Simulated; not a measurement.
# CH9BN2Si: molecular dynamics, part 2 of 3

The plan is to follow the molecule's vibrations and see whether its bonds hold. The start is relaxed first. Runs: 266 steps of 1 fs under a Langevin thermostat at 300 K; 266 steps of 0.5 fs under a Nosé-Hoover thermostat at 700 K; 266 steps of 0.5 fs under a Nosé-Hoover thermostat at 500 K. SMILES of the start: BCN[SiH2]N.

RHF/STO-3G. The steps go on from the part before.

## Step 6: Positions and forces

Positions (Å) and forces (eV/Å):

```xyz
14
time_fs=38.0 T=202 dE=0.4670
B     0.048    1.197    2.168    0.501    2.333   -1.232
C     0.223    1.030    0.582   -0.648    0.247    0.404
N     0.249   -0.428    0.320    0.418    0.983   -0.747
Si    0.570   -1.082   -1.248   -0.323   -0.438    0.310
N    -0.938   -1.038   -2.162   -0.079   -0.124    0.580
H     0.362    0.395    2.914   -0.043   -0.924    0.317
H    -0.192    2.250    2.603   -0.357   -0.106    0.017
H    -0.535    1.574   -0.037    0.018   -0.951    1.019
H     1.116    1.628    0.282    0.187   -1.097    0.510
H     0.325   -0.941    1.192    0.239   -0.358   -0.438
H     1.437   -0.254   -1.988    0.516    0.254    0.007
H     1.093   -2.414   -1.102   -0.305    0.378   -0.128
H    -1.653   -1.540   -1.610   -0.036    0.053   -0.344
H    -1.262   -0.057   -2.124   -0.088   -0.250   -0.275
14
time_fs=76.0 T=199 dE=0.3669
B     0.146    1.416    2.166   -0.092   -0.727   -0.459
C     0.309    1.057    0.627   -0.059    1.341   -0.502
N     0.282   -0.367    0.311    0.888   -1.117    1.019
Si    0.541   -1.082   -1.254   -0.686   -1.196    0.227
N    -0.958   -1.176   -2.123    2.125    0.183   -0.711
H    -0.114    0.565    2.911   -0.018    0.119    0.184
H     0.346    2.485    2.548   -0.071    0.334    0.033
H    -0.470    1.577    0.042    0.231   -0.142    0.414
H     1.246    1.524    0.301    0.083    0.159   -0.076
H     0.857   -0.839    1.030   -0.530    0.029   -0.456
H     1.515   -0.463   -2.117   -0.401    0.020    0.378
H     0.883   -2.436   -0.987    0.512    0.093    0.215
H    -1.834   -1.334   -1.654   -0.539    0.219    0.553
H    -0.972   -0.330   -2.666   -1.443    0.685   -0.819
14
time_fs=114.0 T=257 dE=0.4844
B     0.178    1.369    2.112   -0.951    0.219    0.469
C     0.269    1.041    0.595    1.900    1.788    0.212
N     0.320   -0.362    0.291   -0.850   -0.650    0.899
Si    0.545   -1.086   -1.209    1.180   -2.248   -0.540
N    -0.877   -1.196   -2.204   -1.083    0.660   -0.152
H    -0.336    0.550    2.800    0.684    0.892    0.097
H     0.509    2.461    2.429   -0.269   -0.874    0.369
H    -0.494    1.685    0.131   -0.419   -0.792   -0.271
H     1.206    1.530    0.269   -0.304   -0.223   -0.192
H     0.188   -0.960    1.107   -0.077    0.323   -0.323
H     1.506   -0.344   -1.952    0.042   -0.052   -0.061
H     1.044   -2.461   -0.851   -0.806    1.831   -0.781
H    -1.728   -1.426   -1.639    0.778    0.492   -1.015
H    -1.085   -0.360   -2.816    0.175   -1.367    1.289
14
time_fs=152.0 T=232 dE=0.5269
B     0.188    1.478    2.217    0.209   -3.300   -0.161
C     0.234    1.027    0.693   -1.557    1.621    0.303
N     0.164   -0.376    0.389    0.410   -1.875   -0.767
Si    0.381   -1.177   -1.169    0.076    0.777   -0.111
N    -1.028   -1.230   -2.210   -1.461   -1.966    1.850
H    -0.033    0.721    3.124   -0.037    1.006   -1.004
H     0.509    2.525    2.366    0.244    2.254    0.844
H    -0.631    1.546    0.246    0.001    0.362    0.073
H     1.071    1.531    0.238    0.761   -0.182   -0.328
H    -0.559   -0.798    0.973    0.149   -0.243   -0.075
H     1.416   -0.633   -2.003   -0.244    0.347    0.612
H     0.813   -2.478   -0.792   -0.509   -0.265   -0.212
H    -1.915   -1.560   -1.760    1.368   -0.046   -0.300
H    -1.359   -0.462   -2.756    0.590    1.509   -0.724
14
time_fs=190.0 T=320 dE=0.4909
B     0.214    1.347    2.116    0.144   -0.847    1.096
C     0.089    0.972    0.608    0.063    1.290    0.101
N     0.018   -0.485    0.351   -0.760   -0.036   -0.210
Si    0.255   -1.206   -1.194   -0.678    1.109   -1.081
N    -1.182   -1.304   -2.266    1.159    1.419    0.342
H    -0.112    0.654    3.013    0.034   -0.109   -0.783
H     0.500    2.389    2.456    0.418    1.165   -0.099
H    -0.827    1.625    0.469    0.043   -1.430   -0.723
H     0.825    1.507   -0.060   -0.680   -1.282    1.063
H    -0.598   -1.009    0.991    0.375    0.884    0.002
H     1.251   -0.347   -1.759   -0.182   -0.486   -0.393
H     0.638   -2.544   -1.040    0.401   -0.593    0.290
H    -1.978   -1.633   -1.719   -0.498   -0.175    0.056
H    -1.465   -0.356   -2.608    0.162   -0.908    0.339
14
time_fs=228.0 T=288 dE=0.2631
B     0.142    1.294    2.108   -0.208   -0.162    0.478
C    -0.009    0.980    0.584    0.735    0.902   -2.750
N     0.001   -0.460    0.259   -0.263    1.361    1.777
Si    0.195   -1.096   -1.278   -0.497   -0.719   -1.995
N    -1.254   -1.414   -2.235   -0.467    0.277    0.628
H    -0.371    0.619    2.910    0.080    0.056   -0.156
H     0.759    2.203    2.460    0.081    0.303    0.119
H    -0.901    1.500    0.161    0.138   -0.369    0.801
H     0.804    1.463   -0.022   -0.598   -0.584    1.042
H    -0.539   -0.943    0.955   -0.328   -0.803    0.343
H     0.907   -0.112   -2.016    0.314   -0.219   -0.049
H     0.829   -2.361   -1.128    0.175    0.052   -0.084
H    -2.042   -1.838   -1.696    0.747    0.520   -0.666
H    -1.628   -0.577   -2.720    0.092   -0.614    0.513
14
time_fs=266.0 T=307 dE=0.3878
B     0.077    1.359    2.240   -0.548    0.123   -1.398
C    -0.041    0.995    0.638    0.438    0.421    1.118
N    -0.180   -0.423    0.265    0.109    0.811    1.534
Si    0.239   -1.006   -1.263    0.736   -0.279   -1.025
N    -1.099   -1.402   -2.268   -2.222    0.125   -0.005
H    -0.439    0.654    3.024    0.395    0.297   -0.052
H     0.599    2.389    2.555   -0.480   -1.093   -0.190
H    -0.885    1.573    0.205    0.652    0.248    0.353
H     0.894    1.352    0.200   -0.350    0.315   -0.363
H    -0.846   -0.868    0.876   -0.300   -0.672   -0.008
H     1.016   -0.019   -1.902   -0.001    0.601   -0.018
H     1.065   -2.137   -1.252    0.198   -0.800    0.419
H    -1.456   -2.377   -2.232    0.397    0.810    0.112
H    -1.927   -0.783   -2.082    0.978   -0.907   -0.477
```

Reading of run 1. Against a set 300 K the second half averages 275 K with a spread of 57 K. No bond forms or breaks.

## Step 7: Run 2

266 steps of 0.5 fs under a Nosé-Hoover thermostat at 700 K, from the relaxed start.

File input.yaml:

```yaml
crystal:
  periodic: [false, false, false]
  atoms:
    - { symbol: B, position_ang: [-0.041786, 1.336333, 2.198429] }
    - { symbol: C, position_ang: [0.148754, 0.919261, 0.689189] }
    - { symbol: "N", position_ang: [0.178788, -0.535094, 0.434762] }
    - { symbol: Si, position_ang: [0.456614, -1.127392, -1.17988] }
    - { symbol: "N", position_ang: [-0.967561, -1.020348, -2.16906] }
    - { symbol: H, position_ang: [0.105199, 0.570465, 3.059744] }
    - { symbol: H, position_ang: [-0.294097, 2.440266, 2.458462] }
    - { symbol: H, position_ang: [-0.652841, 1.368231, 0.097957] }
    - { symbol: H, position_ang: [1.063948, 1.428797, 0.349898] }
    - { symbol: H, position_ang: [0.718221, -1.007232, 1.161867] }
    - { symbol: H, position_ang: [1.474348, -0.377573, -1.83924] }
    - { symbol: H, position_ang: [0.83486, -2.493152, -1.053045] }
    - { symbol: H, position_ang: [-1.794663, -1.464336, -1.763916] }
    - { symbol: H, position_ang: [-1.242786, -0.067325, -2.416168] }
basis:
  gaussian: { orbitals: STO-3G }
hamiltonian:
  xc: hf
md:
  timestep: 0.5
  n_steps: 266
  ensemble: nvt_nose_hoover
  temperature: 700.0
  initial_velocities: maxwell_boltzmann
  seed: 457374
scf:
  lower_state_search: "off"
```

Run with:

```sh
> dft run input.yaml --threads 1 --pin off --max-ram 2048MiB --backend cpu --events-out ev --progress --plain --runs-dir out
```

Standard output (excerpt; [...] marks lines left out):

```text
Warning: RAYON_NUM_THREADS=1 ignored (pool sized by the plan → 1); use --threads N
[...]
Functional definition: HF
[...]
552 factors; integrals over basis functions are off by at most 1.7e-5 eV
[...]
mean field -12520.30924202 eV, -460.1128780739 hartree, gradient 7.2e-7 eV, S^2 0.000000; 0 other end points of the search recorded, 0 dependent functions left out
[...]
reference -12520.30924202 eV, -460.1128780739 hartree; 24, 24 occupied and 14, 14 virtual orbitals, 552 factors
[...]
md step    76: t =    38.00 fs  T =   277.2 K  F+E_penalty+E_count = -12519.60401531 eV  E_kin = 0.429907 eV  conserved = -12519.21220602 eV  (18 SCF iters)
md step    77: t =    38.50 fs  T =   242.6 K  F+E_penalty+E_count = -12519.54829284 eV  E_kin = 0.376266 eV  conserved = -12519.21082418 eV  (19 SCF iters)
md step    78: t =    39.00 fs  T =   250.4 K  F+E_penalty+E_count = -12519.55991550 eV  E_kin = 0.388332 eV  conserved = -12519.21105696 eV  (19 SCF iters)
```

## Step 8: The log goes on: dynamics from the start

Output, continued (excerpt; [...] marks lines left out):

```text
md step    79: t =    39.50 fs  T =   298.4 K  F+E_penalty+E_count = -12519.63545075 eV  E_kin = 0.462882 eV  conserved = -12519.21281058 eV  (19 SCF iters)
[...]
md step   105: t =    52.50 fs  T =   428.4 K  F+E_penalty+E_count = -12519.81239046 eV  E_kin = 0.664483 eV  conserved = -12519.21818620 eV  (18 SCF iters)
[...]
md step   131: t =    65.50 fs  T =   406.8 K  F+E_penalty+E_count = -12519.73022608 eV  E_kin = 0.631009 eV  conserved = -12519.21569651 eV  (19 SCF iters)
[...]
md step   157: t =    78.50 fs  T =   382.8 K  F+E_penalty+E_count = -12519.64585365 eV  E_kin = 0.593703 eV  conserved = -12519.21627219 eV  (18 SCF iters)
[...]
md step   182: t =    91.00 fs  T =   455.2 K  F+E_penalty+E_count = -12519.70646171 eV  E_kin = 0.706147 eV  conserved = -12519.22072333 eV  (18 SCF iters)
md step   183: t =    91.50 fs  T =   394.6 K  F+E_penalty+E_count = -12519.60664133 eV  E_kin = 0.612090 eV  conserved = -12519.21749948 eV  (18 SCF iters)
```

## Step 9: More of the same log: dynamics from the start

The log, continued (excerpt; [...] marks lines left out):

```text
md step   184: t =    92.00 fs  T =   311.7 K  F+E_penalty+E_count = -12519.46884895 eV  E_kin = 0.483455 eV  conserved = -12519.21045276 eV  (18 SCF iters)
[...]
md step   204: t =   102.00 fs  T =   444.3 K  F+E_penalty+E_count = -12519.63395776 eV  E_kin = 0.689232 eV  conserved = -12519.21744173 eV  (19 SCF iters)
[...]
Atom 11 at     0.933962    -2.475695    -1.013843 Å, force     0.063975    -0.566778    -0.338373 eV/Å
Atom 12 at    -1.900525    -1.048467    -1.524827 Å, force     0.554282    -0.006255    -0.429824 eV/Å
Atom 13 at    -1.102204    -0.748509    -2.974415 Å, force    -0.296553     0.129965    -1.558960 eV/Å
Dipole moment:     0.215967     0.035314    -0.213440 e Å
Checks for a lower state left out: stability, starts, cluster_reference, orbital_swaps, neighbouring_geometries, increment
```

Run time: 2.9 min. Hardware: 1 thread of Arm Neoverse V2, shared host; peak memory 0.082 GiB.

## Step 10: What the atoms did

One step in 14; energies are changes from step 0:

```tsv
time (fs)	T (K)	potential energy change (meV/atom)	conserved energy change (meV/atom)
0.0	700	0.0	0.00
7.0	329	41.9	0.72
14.0	240	52.3	0.93
21.0	429	31.3	0.51
28.0	430	31.6	0.25
35.0	348	42.2	0.85
42.0	394	37.7	0.45
49.0	344	44.3	0.51
56.0	331	47.5	0.81
63.0	394	42.3	0.69
70.0	427	40.1	0.29
77.0	305	55.8	0.68
84.0	348	53.4	0.97
91.0	455	43.1	0.20
98.0	417	50.1	0.77
105.0	369	58.0	0.85
112.0	387	58.6	0.91
119.0	559	41.3	0.48
126.0	341	68.2	1.04
133.0	530	48.7	0.52
```

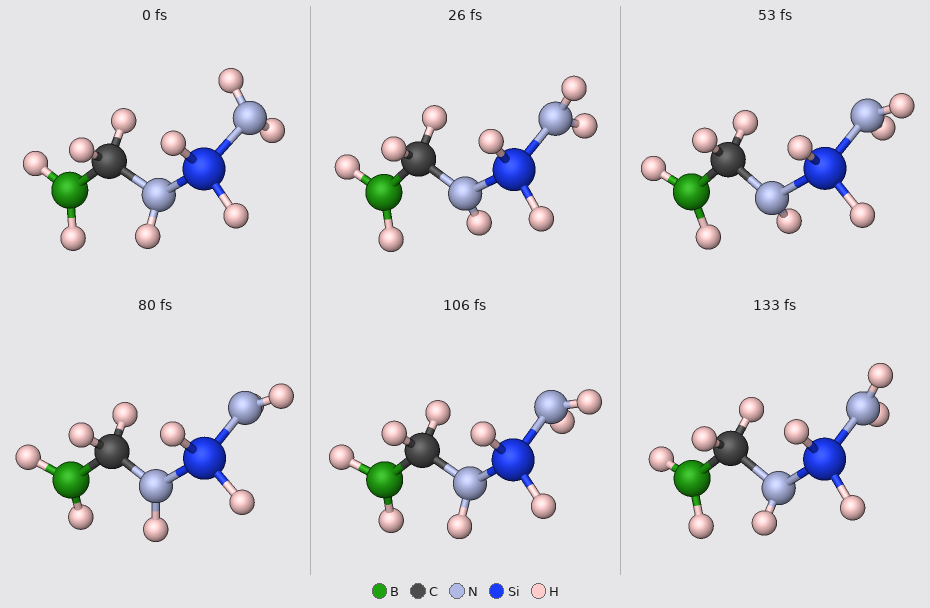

The system at six times, viewed from a chosen angle. Sticks join atoms within a bonding distance in each frame.

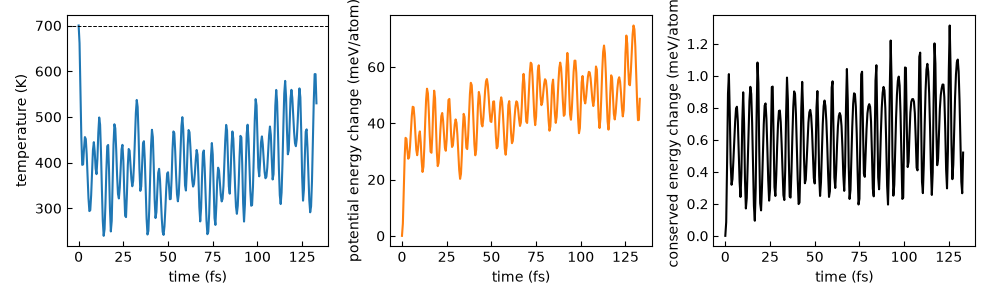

Traces against time; each panel has its own scale. The dashed line is the set temperature.

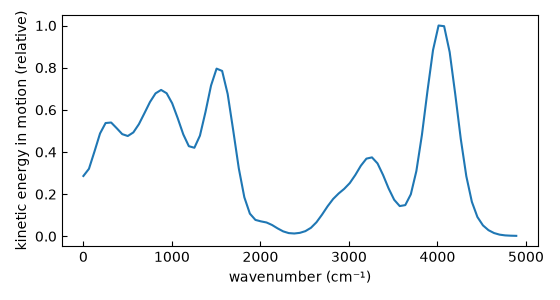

Power spectrum of the mass-weighted velocities; a run of 133 fs resolves no finer than about 500 cm⁻¹.

Maxima of the velocity power spectrum (cm⁻¹, relative height; resolution about 500 cm⁻¹): 310 (54), 880 (69), 1500 (80), 3260 (37), 4010 (100).

## Step 11: Snapshots as a file

Extended XYZ, with forces in eV/Å:

```xyz
14
time_fs=19.0 T=354 dE=0.5520
B    -0.047    1.261    2.192   -0.578    0.986   -2.099
C     0.142    0.934    0.639   -0.613    1.033    2.145
N     0.243   -0.488    0.395    1.329    2.144   -3.831
Si    0.465   -1.136   -1.181    0.200   -0.718    0.852
N    -0.993   -0.965   -2.040    0.408    0.862   -2.140
H     0.020    0.486    2.976    0.375   -1.813    1.496
H    -0.342    2.304    2.551    0.025    0.835   -0.028
H    -0.686    1.423    0.117   -0.009   -0.148   -0.263
H     1.023    1.523    0.384    0.459   -0.194   -0.582
H     0.090   -0.990    1.192   -0.542   -2.568    3.022
H     1.447   -0.382   -1.935   -0.388   -0.493    0.447
H     0.843   -2.529   -0.955   -0.122    0.895   -0.386
H    -1.871   -1.420   -1.808    0.213    0.115   -0.353
H    -0.935   -0.574   -3.011   -0.757   -0.936    1.721
14
time_fs=38.0 T=277 dE=0.7052
B    -0.084    1.260    2.213    0.008    1.018   -1.369
C     0.118    0.952    0.653   -0.708    1.139    2.119
N     0.391   -0.475    0.404   -3.738   -1.162    3.382
Si    0.460   -1.148   -1.176   -0.664    0.793   -1.184
N    -1.043   -0.902   -2.094    0.034   -0.414    2.375
H    -0.037    0.417    2.936   -0.005   -1.519    1.388
H    -0.230    2.331    2.655   -0.030   -0.081   -0.486
H    -0.748    1.375    0.146   -0.116   -0.136   -0.567
H     0.930    1.617    0.452    1.163    0.206   -1.153
H    -0.446   -0.924    0.988    3.257    0.666   -2.203
H     1.499   -0.559   -1.894    0.688    0.473   -0.464
H     0.724   -2.508   -1.053    0.132   -1.101    0.250
H    -1.740   -1.520   -1.615    0.156    0.618   -0.935
H    -0.914   -1.300   -3.012   -0.176   -0.501   -1.154
14
time_fs=57.0 T=430 dE=0.5110
B    -0.104    1.307    2.228    0.233    0.892   -0.100
C     0.127    0.931    0.692   -0.454    0.473    2.140
N     0.412   -0.499    0.452   -1.807   -0.898    0.859
Si    0.461   -1.135   -1.211   -0.188   -1.323    0.404
N    -1.035   -0.932   -2.123    1.858    0.810    0.039
H    -0.302    0.433    2.973   -0.042    0.273    0.211
H    -0.185    2.465    2.586    0.189   -1.654   -0.520
H    -0.812    1.342    0.315   -0.306   -0.419   -1.002
H     0.900    1.553    0.292    0.697    0.458   -0.611
H    -0.184   -1.047    1.178    1.655    0.980   -2.507
H     1.534   -0.618   -2.022   -0.410    0.232    0.537
H     0.742   -2.549   -1.017   -0.206    0.709   -0.136
H    -1.874   -1.092   -1.619   -1.488   -0.316    1.012
H    -1.118   -1.443   -2.994    0.270   -0.218   -0.325
14
time_fs=76.0 T=279 dE=0.8226
B    -0.128    1.330    2.234    0.822    0.596   -0.950
C     0.104    0.874    0.691   -0.079    0.342    1.909
N     0.381   -0.527    0.376   -0.413    3.985   -4.059
Si    0.454   -1.135   -1.202    1.297    0.089    0.034
N    -0.995   -0.921   -2.060   -1.710   -0.157   -1.309
H    -0.488    0.614    3.127    0.357    0.852   -0.915
H     0.109    2.519    2.341   -0.680   -1.719    0.563
H    -0.792    1.329    0.239   -0.048   -0.605   -0.497
H     0.926    1.463    0.316    0.387    0.641   -0.275
H     0.304   -1.091    1.107   -0.721   -4.060    5.156
H     1.469   -0.335   -1.839   -0.219   -0.613   -0.240
H     0.811   -2.528   -1.121    0.062    0.421   -0.085
H    -1.923   -0.807   -1.641    0.750   -0.094    0.217
H    -1.120   -1.448   -2.933    0.195    0.322    0.452
14
time_fs=95.0 T=452 dE=0.6308
B    -0.118    1.341    2.172    0.485   -1.318   -0.495
C     0.115    0.892    0.680   -0.585   -0.597   -0.182
N     0.281   -0.556    0.433    0.519   -1.809    0.327
Si    0.513   -1.134   -1.213   -1.840    0.721    1.284
N    -1.037   -0.850   -2.047   -1.513   -0.844    1.612
H    -0.421    0.394    2.818   -0.005    1.368    0.528
H     0.030    2.464    2.481   -0.325   -0.583    0.287
H    -0.820    1.220    0.184    0.270    0.055    0.032
H     0.909    1.414    0.164    0.360    0.709    0.013
H     0.450   -1.217    1.258   -0.369    2.104   -1.925
H     1.490   -0.468   -1.956    0.712    0.509   -0.267
H     0.857   -2.479   -1.104    0.227   -1.055   -0.036
H    -1.826   -1.050   -1.358    1.415    0.649   -1.011
H    -1.271   -1.517   -2.797    0.649    0.092   -0.168
14
time_fs=114.0 T=398 dE=0.8100
B    -0.105    1.247    2.145   -0.412   -1.079   -0.796
C     0.107    0.905    0.626    0.547   -0.942    0.467
N     0.195   -0.520    0.382    2.627   -4.539    2.781
Si    0.504   -1.130   -1.184    1.278   -0.952   -1.542
N    -1.001   -0.851   -1.956    0.859    0.172   -2.823
H    -0.260    0.456    3.007    0.203    0.609   -0.484
H    -0.087    2.355    2.240   -0.131    1.956    1.430
H    -0.704    1.246   -0.009   -0.341    0.683    0.205
H     1.002    1.432    0.291    0.188    0.400   -0.065
H     0.823   -1.094    1.093   -2.218    2.753   -1.831
H     1.606   -0.461   -1.868   -0.869   -0.199    0.271
H     0.886   -2.552   -1.200   -0.414    1.145    0.481
H    -1.793   -1.057   -1.407   -1.645   -0.372    1.475
H    -1.171   -1.302   -2.867    0.326    0.364    0.432
14
time_fs=133.0 T=530 dE=0.6813
B    -0.111    1.330    2.163   -0.024   -2.567   -1.451
C     0.115    0.937    0.621    1.203   -2.205    1.014
N     0.214   -0.585    0.480   -2.546    2.058   -4.154
Si    0.497   -1.151   -1.214   -1.715    1.115    1.660
N    -1.012   -0.885   -2.002    0.401   -0.447    1.985
H     0.051    0.452    2.900    0.291    0.051    0.326
H    -0.477    2.284    2.592   -0.500    2.121    0.338
H    -0.635    1.226   -0.090   -0.754    0.722   -0.033
H     1.049    1.394    0.284    0.122    0.372   -0.026
H     0.951   -0.946    0.995    2.924   -0.853    2.789
H     1.475   -0.422   -1.933    0.277    0.075   -0.121
H     0.934   -2.476   -1.014    0.064   -0.567   -0.338
H    -1.901   -1.048   -1.525    0.554   -0.006   -0.430
H    -1.102   -0.749   -2.974   -0.297    0.130   -1.559
```

Reading of run 2. Against a set 700 K the second half averages 408 K with a spread of 82 K; 52 meV/atom has gone into potential energy, and a thermostat that acts over some 100 fs has not made it up in 133 fs. The conserved energy strays from its start by at most 1.31 meV/atom, 3.0 % of the mean kinetic energy, fair for a step of 0.5 fs. No bond forms or breaks.

## Step 12: Run 3

266 steps of 0.5 fs under a Nosé-Hoover thermostat at 500 K, from the relaxed start.

Changes to input.yaml since step 7:

```diff
@@ -25,5 +25,5 @@
   ensemble: nvt_nose_hoover
-  temperature: 700.0
+  temperature: 500.0
   initial_velocities: maxwell_boltzmann
-  seed: 457374
+  seed: 591454
 scf:
```

Run with:

```sh
> dft run input.yaml --threads 1 --pin off --max-ram 2048MiB --backend cpu --events-out ev --progress --plain --runs-dir out
```

Standard output (excerpt; [...] marks lines left out):

```text
Warning: RAYON_NUM_THREADS=1 ignored (pool sized by the plan → 1); use --threads N
[...]
[... 1 set-up line as earlier in the session ...]
[...]
552 factors; integrals over basis functions are off by at most 1.7e-5 eV
[...]
mean field -12520.30924202 eV, -460.1128780739 hartree, gradient 7.2e-7 eV, S^2 0.000000; 0 other end points of the search recorded, 0 dependent functions left out
[...]
reference -12520.30924202 eV, -460.1128780739 hartree; 24, 24 occupied and 14, 14 virtual orbitals, 552 factors
[...]
md step    76: t =    38.00 fs  T =   242.7 K  F+E_penalty+E_count = -12519.88189590 eV  E_kin = 0.376490 eV  conserved = -12519.53028798 eV  (18 SCF iters)
md step    77: t =    38.50 fs  T =   227.6 K  F+E_penalty+E_count = -12519.85652152 eV  E_kin = 0.353032 eV  conserved = -12519.52902470 eV  (18 SCF iters)
md step    78: t =    39.00 fs  T =   227.4 K  F+E_penalty+E_count = -12519.85516482 eV  E_kin = 0.352758 eV  conserved = -12519.52858343 eV  (18 SCF iters)
```

## Step 13: More of the same log: dynamics from the start

The log, continued (excerpt; [...] marks lines left out):

```text
md step    79: t =    39.50 fs  T =   246.2 K  F+E_penalty+E_count = -12519.88441183 eV  E_kin = 0.381894 eV  conserved = -12519.52937411 eV  (18 SCF iters)
[...]
md step   105: t =    52.50 fs  T =   258.6 K  F+E_penalty+E_count = -12519.88029138 eV  E_kin = 0.401134 eV  conserved = -12519.52977059 eV  (19 SCF iters)
[...]
md step   131: t =    65.50 fs  T =   262.5 K  F+E_penalty+E_count = -12519.85982754 eV  E_kin = 0.407228 eV  conserved = -12519.53085516 eV  (19 SCF iters)
[...]
md step   157: t =    78.50 fs  T =   245.7 K  F+E_penalty+E_count = -12519.79179122 eV  E_kin = 0.381039 eV  conserved = -12519.53035954 eV  (18 SCF iters)
[...]
md step   182: t =    91.00 fs  T =   282.1 K  F+E_penalty+E_count = -12519.80841972 eV  E_kin = 0.437519 eV  conserved = -12519.52981413 eV  (18 SCF iters)
md step   183: t =    91.50 fs  T =   309.4 K  F+E_penalty+E_count = -12519.84980111 eV  E_kin = 0.479962 eV  conserved = -12519.53050740 eV  (18 SCF iters)
```

## Step 14: The output, continued: dynamics from the start

The log, continued (excerpt; [...] marks lines left out):

```text
md step   184: t =    92.00 fs  T =   332.2 K  F+E_penalty+E_count = -12519.88362126 eV  E_kin = 0.515236 eV  conserved = -12519.53095430 eV  (18 SCF iters)
[...]
md step   204: t =   102.00 fs  T =   239.4 K  F+E_penalty+E_count = -12519.70417130 eV  E_kin = 0.371293 eV  conserved = -12519.52998639 eV  (18 SCF iters)
[...]
Atom 11 at     1.100114    -2.158331    -1.456405 Å, force     0.589125     0.417893     0.452401 eV/Å
Atom 12 at    -1.564598    -1.966611    -1.392974 Å, force    -0.695259    -1.045170     0.485317 eV/Å
Atom 13 at    -1.727408    -0.557816    -2.143018 Å, force     0.222164    -0.138149    -0.053231 eV/Å
Dipole moment:    -0.119679     0.282311     0.174208 e Å
Checks for a lower state left out: stability, starts, cluster_reference, orbital_swaps, neighbouring_geometries, increment
```

Run time: 2.9 min. Hardware: 1 thread of Arm Neoverse V2, shared host; peak memory 0.083 GiB.

(Continued in part 3 of 3.)
